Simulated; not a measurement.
**Geometry relaxation, with input and output: CH7Al (part 2 of 2)**

The same run, continued: CH7Al; RKS PBE/cc-pVDZ. The input holds or restrains some coordinates. It belongs to a series of runs on one base structure; here: pulled along the bonds that form and break, towards end B.

Geometry of the input (Å):
```
Al 0.0000  0.0000  0.0000
C  0.0000  0.0000  2.3200
H  -0.9996  -0.3092  2.6905
H  0.7676  -0.7111  2.6905
H  0.2320  1.0203  2.6905
H  1.3510  0.0000  -0.7800
H  -1.3510  0.0000  -0.7800
H  -0.2382  -1.7490  0.5865
H  -0.1900  -1.3947  1.5677
```

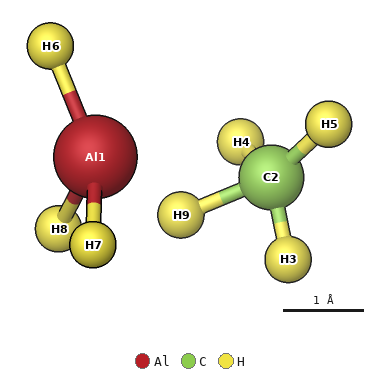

Fig. 1: The geometry at step 3 of the log (ball-and-stick view, seen at an oblique angle; atoms are numbered from 1 in the order of the input).

**The program's output, continued**
```
relax step   6: F+E_penalty+E_count = -7741.06418400 eV  Δ(F+E_penalty+E_count) = -3.127e-1 eV  max|allowed force component| = 5.634e-1 eV/Å  E_restraint = 0.00628959 eV  max|allowed force component, restraints' pulls added| = 2.318e-1 eV/Å  Δτ_max = 0.1940 Å  (24 SCF iters, accepted)
  distance Al 0 - H 7 = 1.5727 Å
  distance H 8 - C 1 = 1.1167 Å
  distance Al 0 - C 1 = 3.1619 Å
  distance H 8 - H 7 = 1.8722 Å
these checks for a lower state are left out or cut short: starts, cluster_reference, orbital_swaps, neighbouring_geometries, increment
839 factors; their error is unknown
mean field -7741.08410377 eV, -284.4795937182 hartree, gradient 1.7e-5 eV, S^2 0.000000; 0 other end points of the search recorded, 0 dependent functions left out
the calculation of the forces begins
reference -7741.08414798 eV, -284.4795953429 hartree; 13, 13 occupied and 54, 54 virtual orbitals, 839 factors
relax step   7: F+E_penalty+E_count = -7741.08410377 eV  Δ(F+E_penalty+E_count) = -1.992e-2 eV  max|allowed force component| = 5.853e-1 eV/Å  E_restraint = 0.00676117 eV  max|allowed force component, restraints' pulls added| = 3.654e-1 eV/Å  Δτ_max = 0.1543 Å  (24 SCF iters, accepted)
  distance Al 0 - H 7 = 1.5730 Å
  distance H 8 - C 1 = 1.1162 Å
  distance Al 0 - C 1 = 3.1725 Å
  distance H 8 - H 7 = 1.8754 Å
these checks for a lower state are left out or cut short: starts, cluster_reference, orbital_swaps, neighbouring_geometries, increment
839 factors; their error is unknown
mean field evaluation 64: about -7741.1238 eV, gradient 6.4e-2 eV
mean field -7741.09256554 eV, -284.4799046826 hartree, gradient 1.6e-5 eV, S^2 0.000000; 0 other end points of the search recorded, 0 dependent functions left out
the calculation of the forces begins
reference -7741.09261024 eV, -284.4799063251 hartree; 13, 13 occupied and 54, 54 virtual orbitals, 839 factors
relax step   8: F+E_penalty+E_count = -7741.09256554 eV  Δ(F+E_penalty+E_count) = -8.462e-3 eV  max|allowed force component| = 5.140e-1 eV/Å  E_restraint = 0.01616915 eV  max|allowed force component, restraints' pulls added| = 4.318e-1 eV/Å  Δτ_max = 0.1724 Å  (24 SCF iters, rejected (line search))
  distance Al 0 - H 7 = 1.5740 Å
  distance H 8 - C 1 = 1.1268 Å
  distance Al 0 - C 1 = 3.1693 Å
  distance H 8 - H 7 = 1.8845 Å
these checks for a lower state are left out or cut short: starts, cluster_reference, orbital_swaps, neighbouring_geometries, increment
839 factors; their error is unknown
mean field -7741.09632945 eV, -284.4800430037 hartree, gradient 1.0e-5 eV, S^2 0.000000; 0 other end points of the search recorded, 0 dependent functions left out
the calculation of the forces begins
reference -7741.09637389 eV, -284.4800446367 hartree; 13, 13 occupied and 54, 54 virtual orbitals, 839 factors
relax step   9: F+E_penalty+E_count = -7741.09632945 eV  Δ(F+E_penalty+E_count) = -1.223e-2 eV  max|allowed force component| = 5.617e-1 eV/Å  E_restraint = 0.00657858 eV  max|allowed force component, restraints' pulls added| = 5.446e-2 eV/Å  Δτ_max = 0.0862 Å  (24 SCF iters, accepted)
  distance Al 0 - H 7 = 1.5728 Å
  distance H 8 - C 1 = 1.1169 Å
  distance Al 0 - C 1 = 3.1652 Å
  distance H 8 - H 7 = 1.8743 Å
839 factors; their error is unknown
mean field -7741.09632945 eV, -284.4800430038 hartree, gradient 1.0e-5 eV, S^2 0.000000; 1 other end points of the search recorded, 0 dependent functions left out
the calculation of the forces begins
reference -7741.09637389 eV, -284.4800446367 hartree; 13, 13 occupied and 54, 54 virtual orbitals, 839 factors
Total energy: -7741.09637389 eV, -284.4800446367 hartree
Atom 0 at    -0.056868    -0.468155    -0.538869 Å, force    -0.007010     0.410970     0.004613 eV/Å
Atom 1 at    -0.040360    -0.254604     2.619064 Å, force     0.017311     0.082808     0.018034 eV/Å
Atom 2 at    -1.029488    -0.261338     3.113859 Å, force     0.006436     0.006379    -0.008884 eV/Å
Atom 3 at     0.739578    -0.608593     3.320349 Å, force    -0.014066     0.013506    -0.028020 eV/Å
Atom 4 at     0.203310     0.779713     2.302642 Å, force    -0.007786    -0.029010    -0.012059 eV/Å
Atom 5 at     1.367754     0.179225    -0.902489 Å, force    -0.005075    -0.007506    -0.013195 eV/Å
Atom 6 at    -1.419623     0.342523    -0.811853 Å, force     0.030220    -0.022151    -0.013272 eV/Å
Atom 7 at    -0.121952    -1.891013     0.128114 Å, force    -0.026443    -0.561696    -0.202040 eV/Å
Atom 8 at    -0.070551    -0.961458     1.754883 Å, force     0.006412     0.106699     0.254823 eV/Å
Dipole moment:     0.000706    -0.017539     0.113946 e Å
```

**Trajectory as extended XYZ (Å, eV, eV/Å), 9 frames, from step=1 to step=9**
```
9
Properties=species:S:1:pos:R:3:forces:R:3 step=1 energy=-7739.26826
Al    0.0000    0.0000    0.0000   -0.1446  -0.6019   2.3778
C     0.0000    0.0000    2.3200   -0.0702   0.7750  -1.2039
H    -0.9996   -0.3092    2.6905   -0.0559   0.1871   0.2022
H     0.7676   -0.7111    2.6905    0.2199   0.2012   0.3099
H     0.2320    1.0203    2.6905    0.0128  -0.1089   0.2024
H     1.3510    0.0000   -0.7800    0.6156   0.0147  -0.0406
H    -1.3510    0.0000   -0.7800   -0.6085   0.2034  -0.0679
H    -0.2382   -1.7490    0.5865   -0.0244  -0.5134   1.6203
H    -0.1900   -1.3947    1.5677    0.0554  -0.1572  -3.4001
9
Properties=species:S:1:pos:R:3:forces:R:3 step=2 energy=-7738.33665
Al   -0.0084   -0.0705   -0.1287   -0.0996  -1.6482   2.5206
C    -0.0071   -0.0466    2.4299   -0.2659   0.3765  -2.0467
H    -1.0143   -0.3147    2.7031   -0.8643  -0.0761   1.2199
H     0.7806   -0.7226    2.7050    0.9966  -0.4742   1.5033
H     0.2313    1.0157    2.6954   -0.0069  -0.4829  -0.4346
H     1.3641   -0.0007   -0.7865    1.0733   0.2682  -0.1924
H    -1.3661    0.0014   -0.7879   -1.2536   0.5633  -0.3602
H    -0.2364   -1.7398    0.4424    0.1347  -0.2490   0.5923
H    -0.1719   -1.2660    1.7130    0.2858   1.7225  -2.8023
9
Properties=species:S:1:pos:R:3:forces:R:3 step=3 energy=-7738.41053
Al   -0.0174   -0.1733   -0.2638    0.0113  -2.1755   1.7023
C    -0.0175   -0.0962    2.5435   -0.1090   0.2409  -1.9543
H    -1.0367   -0.3206    2.7380   -1.3906  -0.2328   2.0583
H     0.8023   -0.7377    2.7463    1.3704  -0.7824   2.4376
H     0.2304    1.0032    2.6787   -0.1147  -1.0004  -1.1299
H     1.3875    0.0084   -0.7908    1.2176   0.6172  -0.2429
H    -1.3951    0.0174   -0.7972   -1.5582   1.0198  -0.5158
H    -0.2306   -1.7340    0.3017    0.2505  -0.2165  -0.1207
H    -0.1509   -1.1110    1.8294    0.3227   2.5297  -2.2347
9
Properties=species:S:1:pos:R:3:forces:R:3 step=4 energy=-7739.47962
Al   -0.0237   -0.3080   -0.4040   -0.0417  -1.1732   0.7023
C    -0.0244   -0.1307    2.6315    0.0869   0.0195  -1.3465
H    -1.0699   -0.3264    2.8327   -0.5372  -0.0882   2.0284
H     0.8342   -0.7553    2.8556    0.4635  -0.1968   2.3241
H     0.2260    0.9715    2.6259   -0.1605  -0.9852  -0.9459
H     1.4295    0.0439   -0.7975    0.6249   0.5706  -0.1523
H    -1.4486    0.0718   -0.8150   -0.8116   0.9421  -0.3458
H    -0.2172   -1.7560    0.2072    0.1981  -0.7111  -0.0050
H    -0.1342   -0.9543    1.8493    0.1777   1.6222  -2.2593
9
Properties=species:S:1:pos:R:3:forces:R:3 step=5 energy=-7740.75146
Al   -0.0382   -0.4372   -0.5050   -0.0585  -0.0255   0.1793
C    -0.0273   -0.1561    2.6343   -0.0276  -0.9281  -0.6177
H    -1.0615   -0.3275    3.0088    0.5190   0.0979   0.8047
H     0.8250   -0.7477    3.0502   -0.5328   0.4240   0.8604
H     0.2174    0.9275    2.5685   -0.0713  -0.4048  -0.4051
H     1.4466    0.0983   -0.8013   -0.1205   0.1720  -0.0539
H    -1.4792    0.1688   -0.8365    0.0662   0.3738  -0.1332
H    -0.1932   -1.8557    0.1476    0.1040  -0.7104  -0.0555
H    -0.1177   -0.8140    1.7192    0.1216   1.0012  -0.5791
9
Properties=species:S:1:pos:R:3:forces:R:3 step=6 energy=-7741.06418
Al   -0.0618   -0.4913   -0.5208    0.0707   0.2070  -0.1570
C    -0.0363   -0.2179    2.6292    0.0058   0.0173  -0.0356
H    -1.0202   -0.3174    3.1143   -0.0967  -0.0334   0.0952
H     0.7506   -0.7089    3.2251    0.0415  -0.0727   0.0883
H     0.2113    0.8466    2.5129    0.0425   0.2240  -0.0939
H     1.3536    0.1352   -0.9089    0.1226   0.0566   0.0072
H    -1.4072    0.2708   -0.8910   -0.1769   0.1118  -0.0100
H    -0.1331   -1.9017    0.1713   -0.0228  -0.5634  -0.1500
H    -0.0851   -0.7591    1.6536    0.0134   0.0526   0.2558
9
Properties=species:S:1:pos:R:3:forces:R:3 step=7 energy=-7741.08410
Al   -0.0575   -0.4971   -0.5529   -0.0879   0.5227   0.1192
C    -0.0365   -0.2369    2.6089    0.0353   0.1224   0.0910
H    -1.0382   -0.2861    3.0731   -0.0298   0.0220  -0.0002
H     0.7216   -0.6330    3.3134   -0.0164   0.0346  -0.0728
H     0.2047    0.8170    2.3616   -0.0072  -0.0836  -0.0124
H     1.3665    0.1581   -0.8994    0.0027  -0.0240  -0.0676
H    -1.4239    0.3409   -0.7598    0.0987  -0.0832  -0.0626
H    -0.1237   -1.9111    0.1332   -0.0267  -0.5853  -0.2274
H    -0.0413   -0.8955    1.7076    0.0314   0.0744   0.2329
9
Properties=species:S:1:pos:R:3:forces:R:3 step=8 energy=-7741.09257 accepted=F
Al   -0.0485   -0.4392   -0.5322   -0.0586   0.3803  -0.1512
C    -0.0452   -0.2670    2.6324    0.0410  -0.0921   0.0201
H    -1.0272   -0.2534    3.1543    0.1413   0.0655  -0.1518
H     0.7440   -0.5828    3.3554   -0.1461   0.1288  -0.2632
H     0.1910    0.7545    2.2449   -0.0613  -0.2586   0.1263
H     1.3770    0.1811   -0.9542   -0.0492   0.0082   0.0532
H    -1.4205    0.3641   -0.8372    0.1326  -0.0593   0.0630
H    -0.1082   -1.8713    0.1181   -0.0335  -0.5140  -0.1688
H    -0.0905   -1.0297    1.8042    0.0338   0.3413   0.4724
9
Properties=species:S:1:pos:R:3:forces:R:3 step=9 energy=-7741.09633
Al   -0.0569   -0.4682   -0.5389   -0.0070   0.4110   0.0046
C    -0.0404   -0.2546    2.6191    0.0173   0.0828   0.0180
H    -1.0295   -0.2613    3.1139    0.0064   0.0064  -0.0089
H     0.7396   -0.6086    3.3203   -0.0141   0.0135  -0.0280
H     0.2033    0.7797    2.3026   -0.0078  -0.0290  -0.0121
H     1.3678    0.1792   -0.9025   -0.0051  -0.0075  -0.0132
H    -1.4196    0.3425   -0.8119    0.0302  -0.0222  -0.0133
H    -0.1220   -1.8910    0.1281   -0.0264  -0.5617  -0.2020
H    -0.0706   -0.9615    1.7549    0.0064   0.1067   0.2548
```

**Results in brief**

```tsv
quantity	value
outcome	converged under the restraints of the input
total energy	−7741.0964 eV
mean-field energy	−7741.0964 eV
largest force (length of the vector) at the end, held atoms and coordinates included	0.598 eV/Å
hardware	1 thread of Arm Neoverse V1, 24 GiB of memory available, shared host
wall time	16 s
peak memory	0.12 GiB
```
